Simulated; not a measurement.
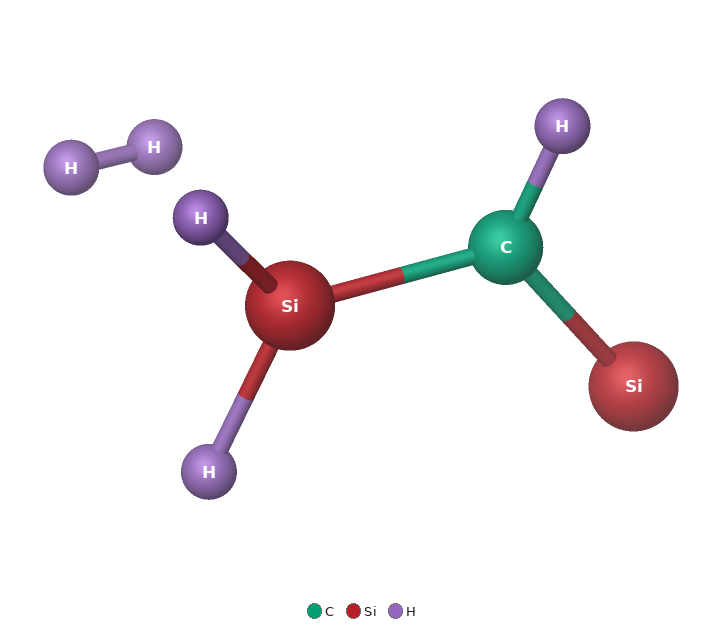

Figure made from data computed with an electronic-structure code.

Ball-and-stick drawing of a structure.

The species has charge +1 and is a spin singlet.

Question: What is the molecular formula?

Answer: CH5Si2(+), 8 atoms: 1 carbon, 5 hydrogen and 2 silicon. Judged by distances it falls into 2 fragments: CH3Si2, H2.

Question: How many bonds of each kind are drawn?

Answer: 2 C–Si, 2 Si–H, 1 C–H, 1 H–H. Sticks follow a distance rule.

Timing: the PBE0-D4/def2-TZVP run behind this (8 atoms in its input) needed 56 s (wall time) on 2 threads of Arm Neoverse V1. The host was shared, so the time is rough. The program was a development build.
